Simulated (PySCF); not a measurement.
C4H9ClSSi2

Input file:

```
{"job": {"kind": "nmr", "xc": "PBE0", "basis": "pcSseg-1"}, "charge": 0, "multiplicity": 1}
Cl     0.349978    -1.486626    -2.821155
Si     0.285372    -0.440558    -1.073841
C     -1.541254    -0.296892    -0.608463
C     -1.937027     0.414432     0.657607
C     -2.098134    -1.062721     0.563397
Si     1.782751     1.295365    -0.650001
C      2.468276     0.092748     0.691435
S      1.408032    -1.409964     0.541684
H     -2.215666    -0.169914    -1.446964
H     -2.819616     1.035889     0.636517
H     -1.151054     0.799055     1.290836
H     -1.418366    -1.683622     1.127476
H     -3.092616    -1.473115     0.473455
H      1.264451     2.518019    -0.029468
H      2.824654     1.649485    -1.614883
H      2.384697     0.450156     1.715345
H      3.498527    -0.219708     0.537112
```

Run with:

```sh
OMP_NUM_THREADS=1 python probes_run.py task.json out
```

Geometry: GFN2-xTB.

Theory: PBE0/pcSseg-1, SCF density, gas phase, non-relativistic in PySCF.

**Predict the electron density and electron localisation function between the atoms.**

C–C (1.51 Å): ρ is about 1.6 e/Å³ halfway; the ELF peaks at about 0.85 between the atoms (localised, covalent bonding).
C–Si (1.89 Å): ρ is about 0.94 e/Å³ halfway; the ELF peaks at about 0.95 between the atoms, as expected for localised, covalent bonding.
Si–Cl (2.04 Å): ρ at the midpoint is about 0.93 e/Å³; the ELF peaks at about 0.90 between the atoms; a shared but strongly polarised pair.

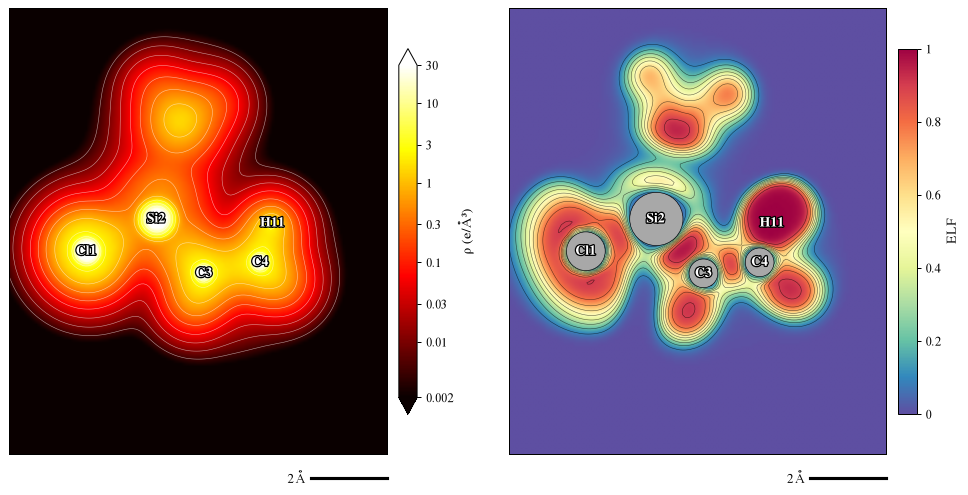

Computed electron density and electron localisation function on the plane of atoms Cl1, Si2 and C3, in this order. Grey discs cover the atomic cores in the ELF map. 

Cost: the PBE0/pcSseg-1 NMR shielding run behind this (17 atoms in its input) took 3.7 min of wall time on one thread of Intel Xeon at 2.5 GHz, with a peak memory of 0.94 GiB. The host was shared with other jobs.
